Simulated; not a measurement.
## Simulated STM of Al(110)-(2x1)-Sn surface alloy: images and spectra

Plane-wave DFT, LDA, built-in PAW; Tersoff-Hamann images.

In the Tersoff-Hamann model the current follows the density of the states between the Fermi level and the bias, at the tip's place. That density is a faint tail, so the mesh is dense, empty bands are added and converged tightly, and narrow windows give the spectrum.

Contents of input.yaml:

```yaml
crystal:
  lattice:
    - [4.05, 0.0, 0.0]
    - [0.0, 5.7275649276, 0.0]
    - [0.0, 0.0, 23.3155649276]
  atoms:
    - { symbol: Al, position: [0.0, 0.0, 0.3645633304] }
    - { symbol: Al, position: [0.0, 0.5, 0.3645633304] }
    - { symbol: Al, position: [0.5, 0.25, 0.4259768641] }
    - { symbol: Al, position: [0.5, 0.75, 0.4259768641] }
    - { symbol: Al, position: [0.0, 0.0, 0.4817050468] }
    - { symbol: Al, position: [0.0, 0.5, 0.4858349431] }
    - { symbol: Al, position: [0.5, 0.2456217001, 0.5437826347] }
    - { symbol: Al, position: [0.5, 0.7543782999, 0.5437826347] }
    - { symbol: Al, position: [0.0, 0.0, 0.5981923703] }
    - { symbol: Sn, position: [0.0, 0.5, 0.6140184067] }
kpoints:
  mp_grid: { grid: [16, 10, 1] }
hamiltonian:
  xc: lda
scf:
  occupations: { method: fermi_dirac, width: 0.05 }
  convergence: { dr2_threshold: 1.0e-09 }
  n_extra_bands: 22
efield:
  axis: 3
  dipole_correction: true
  ramp_position: 0.97
  ramp_width: 0.06
output:
  band_densities:
    - { e_range: [-0.05, 0] }
    - { e_range: [-0.4, 0] }
    - { e_range: [-1.2, 0] }
    - { e_range: [0, 0.05] }
    - { e_range: [0, 0.4] }
    - { e_range: [0, 1.2] }
    - { e_range: [-2.0, -1.8] }
    - { e_range: [-1.8, -1.6] }
    - { e_range: [-1.6, -1.4] }
    - { e_range: [-1.4, -1.2] }
    - { e_range: [-1.2, -1.0] }
    - { e_range: [-1.0, -0.8] }
    - { e_range: [-0.8, -0.6] }
    - { e_range: [-0.6, -0.4] }
    - { e_range: [-0.4, -0.2] }
    - { e_range: [-0.2, 0.0] }
    - { e_range: [0.0, 0.2] }
    - { e_range: [0.2, 0.4] }
    - { e_range: [0.4, 0.6] }
    - { e_range: [0.6, 0.8] }
    - { e_range: [0.8, 1.0] }
    - { e_range: [1.0, 1.2] }
    - { e_range: [1.2, 1.4] }
    - { e_range: [1.4, 1.6] }
    - { e_range: [1.6, 1.8] }
    - { e_range: [1.8, 2.0] }
  band_residual_tolerance: 0.0001
  dos: { projected: true, e_range: [-5, 4] }
  write_potential: true
  write_density: true
  volumetric_format: npy
```

On the command line:

```sh
$ dft run input.yaml --threads 2 --pin off --max-ram 3072MiB --backend cpu --events-out ev --progress --plain --runs-dir out
```

**Question.** What does this run give for the density of states against energy?

An odd count of 41 valence electrons without spin polarisation leaves states at the Fermi level.

By hand: a state at energy E under a flat barrier decays with κ = 0.512 √(barrier in eV) Å⁻¹. For the window at +0.05 V the mean barrier is 4.23 − (+0.03) = 4.21 eV, so κ = 1.05 Å⁻¹ for states at the zone centre; the fit gives 1.13 Å⁻¹. It is larger, as for states with momentum along the surface, which decay faster.

Numbers from this step:

- work function, upper face: 4.230 eV
- work function, lower face: 4.200 eV
- dipole along the normal: -0.003840 e·Å
- decay constant at -0.05 V: 1.061 Å⁻¹
- decay constant at -0.4 V: 1.124 Å⁻¹
- decay constant at -1.2 V: 1.149 Å⁻¹
- decay constant at +0.05 V: 1.131 Å⁻¹
- decay constant at +0.4 V: 1.109 Å⁻¹
- decay constant at +1.2 V: 1.088 Å⁻¹
- step between the vacuum levels: 0.02996 eV

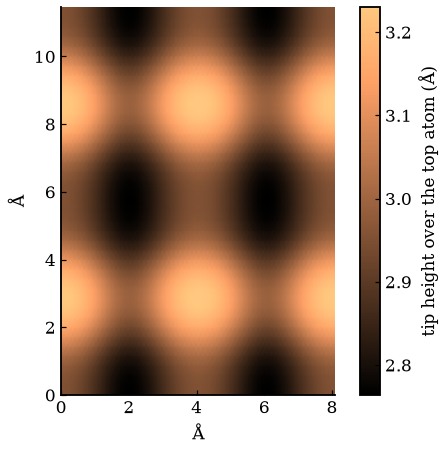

Tip height over the top atom over a1 and a2. Constant current at the density 1.482e-05 e/Å^3, sample bias +0.05 V. The cell is repeated, with its origin at the lower left corner.

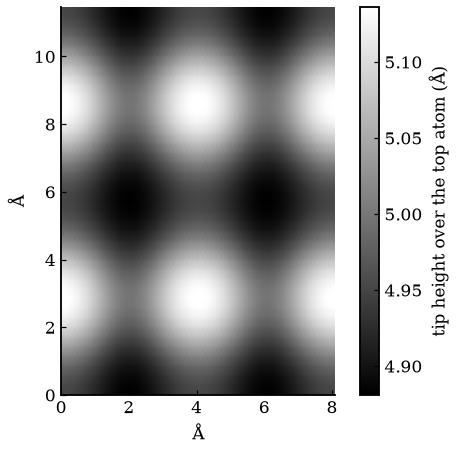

Constant current at the density 1.831e-06 e/Å^3, sample bias +0.4 V.

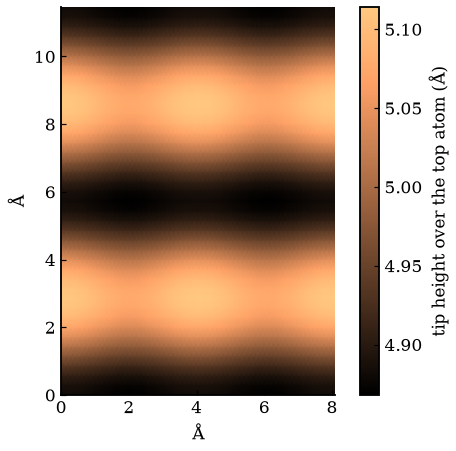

Constant current at the density 3.547e-07 e/Å^3, sample bias -0.05 V.

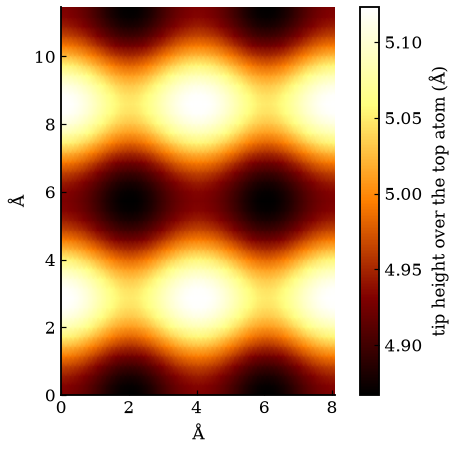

Constant current at the density 2.984e-06 e/Å^3, sample bias -1.2 V.

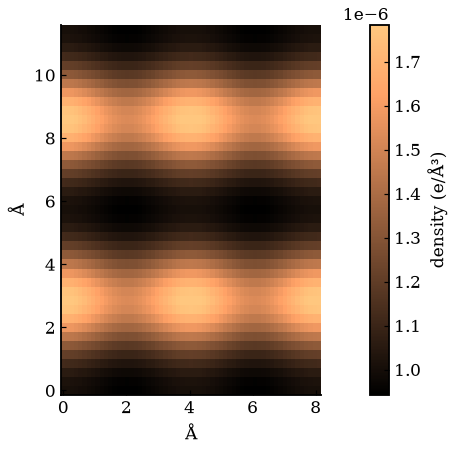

Density over a1 and a2. Constant height 5 Å over the top atom, sample bias -0.4 V.

The local density of states 4 A over the top atom by energy, zero at the Fermi level; values in e/(Å³ eV):

```
energy (eV)  mean over the cell  over Sn (atom 10)  over Al (atom 9)
      -1.90              4.9e-6             1.1e-5            3.5e-6
      -1.70              2.9e-6             6.4e-6            3.1e-6
      -1.50              5.1e-6             1.2e-5            3.9e-6
      -1.30              1.3e-5             3.0e-5            5.8e-6
      -1.10              2.2e-5             4.1e-5            1.5e-5
      -0.90              1.9e-5             2.8e-5            2.0e-5
      -0.70              1.3e-5             2.4e-5            1.1e-5
      -0.50              3.5e-5             4.8e-5            3.7e-5
      -0.30              1.1e-5             2.6e-5            2.2e-6
      -0.10              5.1e-5             7.6e-5            4.5e-5
      -0.03              6.1e-5             9.4e-5            4.2e-5
       0.03              3.2e-5             4.7e-5            2.8e-5
       0.10              2.5e-5             5.4e-5            1.6e-5
       0.30              6.1e-5             9.0e-5            5.9e-5
       0.50              6.6e-5             8.8e-5            6.8e-5
       0.70              5.5e-5             8.3e-5            6.9e-5
       0.90              7.0e-5             1.1e-4            8.2e-5
       1.10              3.8e-5             5.5e-5            3.4e-5
       1.30              4.0e-5             7.8e-5            2.0e-5
       1.50              6.4e-5             7.5e-5            8.7e-5
       1.70              1.2e-4             2.2e-4            7.2e-5
       1.90              3.8e-4             5.2e-4            3.4e-4
```

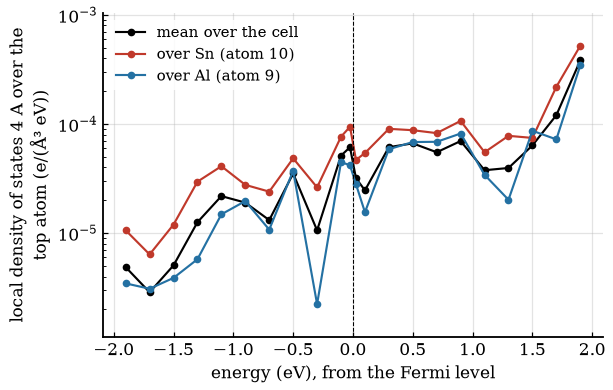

Local density of states 4 A over the top atom against energy.

States from -0.05 to 0 eV. The planar mean of the window's density by height over the top atom:

```
height over the top atom (Å)  planar mean of the window's density (e/Å³)
                        1.50                                      3.7e-4
                        1.75                                      2.5e-4
                        2.00                                      1.7e-4
                        2.25                                      1.1e-4
                        2.50                                      6.6e-5
                        2.75                                      4.0e-5
                        3.00                                      2.5e-5
                        3.25                                      1.5e-5
                        3.50                                      8.8e-6
                        3.75                                      5.2e-6
                        4.00                                      3.1e-6
                        4.25                                      1.8e-6
                        4.50                                      1.0e-6
                        4.75                                      6.1e-7
                        5.00                                      3.5e-7
                        5.25                                      2.1e-7
                        5.50                                      1.2e-7
                        5.75                                      6.9e-8
                        6.00                                      4.0e-8
                        6.25                                      2.3e-8
                        6.50                                      1.3e-8
                        6.75                                      7.8e-9
                        7.00                                      4.6e-9
```

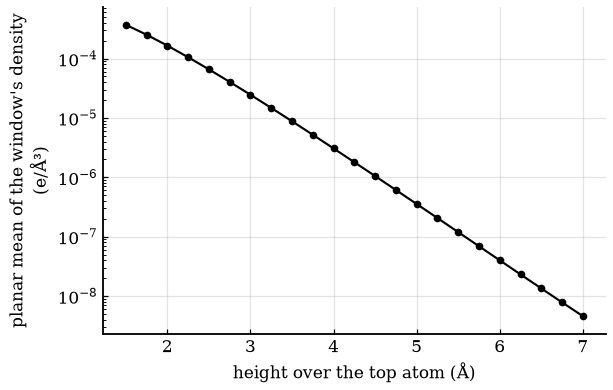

Planar mean of the window's density, plotted against height over the top atom.

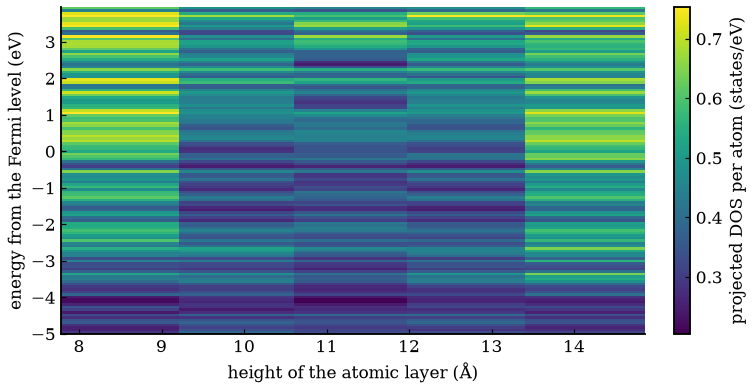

Projected DOS per atom over height of the atomic layer and energy from the Fermi level. Layers: Al2 Al2 Al2 Al2 AlSn from below.

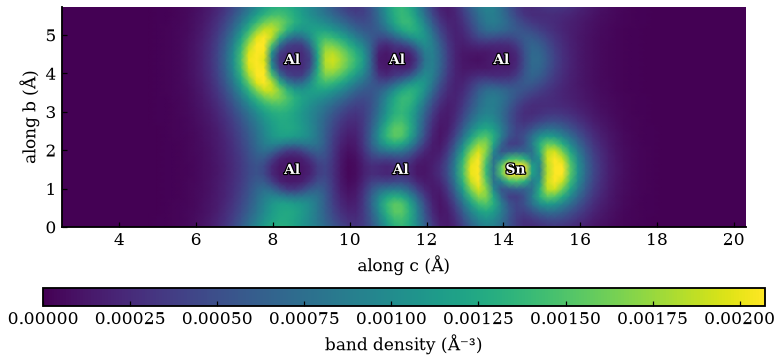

Band density in the cb plane at fractional x = 0.000, with atoms of Al and Sn within 0.2 Å of it. The map starts off the cell's origin, so that atoms lie inside it. The far vacuum is left out of the map.

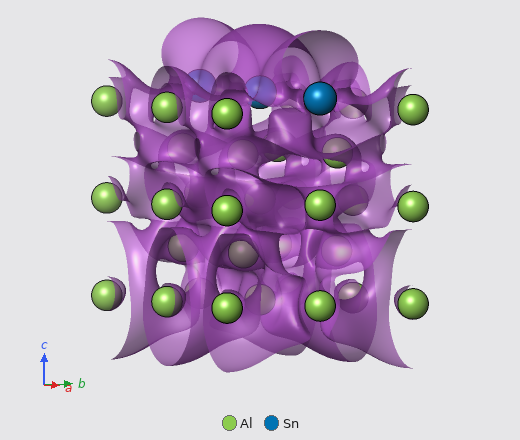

Surface of band density = 5.9e-4 Å⁻³, which holds about 70 % of the integral of its size. 2×1×1 cells are drawn.

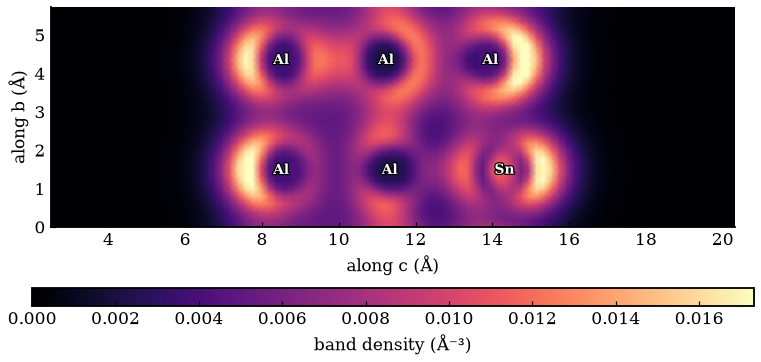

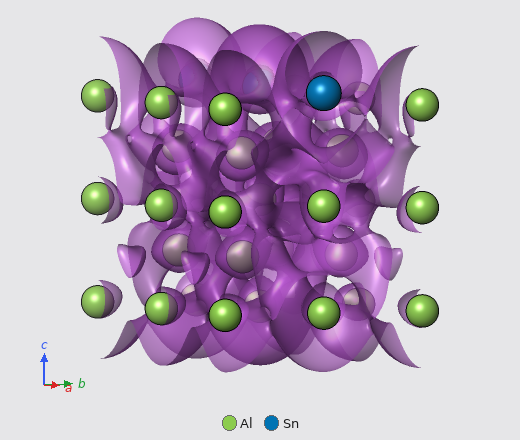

Surface of band density = 0.007 Å⁻³, which holds about 70 % of the integral of its size. 2×1×1 cells are drawn.

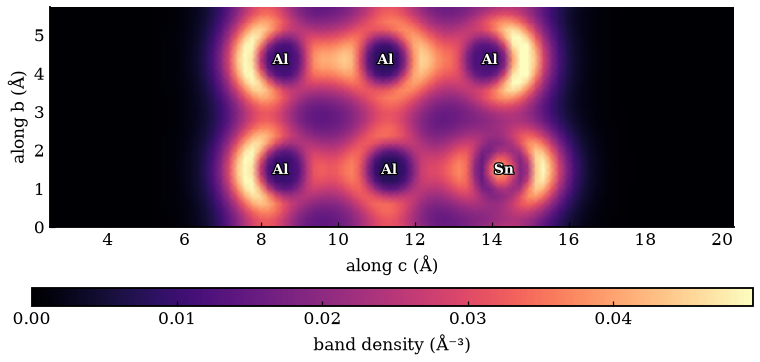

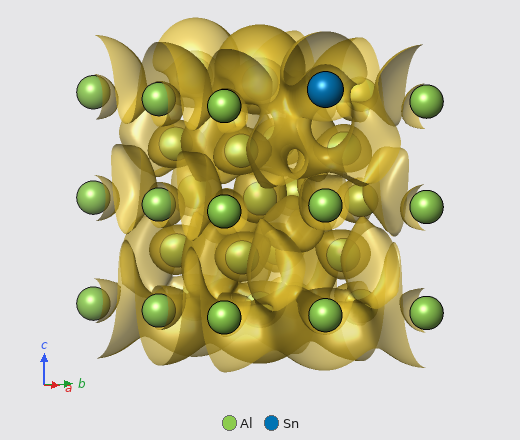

Surface of band density = 0.025 Å⁻³, which holds about 70 % of the integral of its size. 2×1×1 cells are drawn.

Measured cost of this study's runs, whether or not they are used above (LDA, Al9Sn, 10 atoms, cutoff 420 eV), all on 2 threads of Arm Neoverse N1, shared host:

| run | k-mesh | wall time |
| --- | --- | --- |
| relaxation of atoms | 7×5×1 | 82 s |
| SCF and DOS | 16×10×1 | 2.8 min |
| SCF (altered settings) | 4×3×1 | 16 s |

[Logs are printed without paths, hosts, clocks, repeated set-up lines and the standing remarks that a program may print on its own settings, such as how far it seeks lower states.]

[Hosts, paths, dates, database ids (printed as entryN), source tags and the programs' standing remarks are cut or masked in the printed files.]
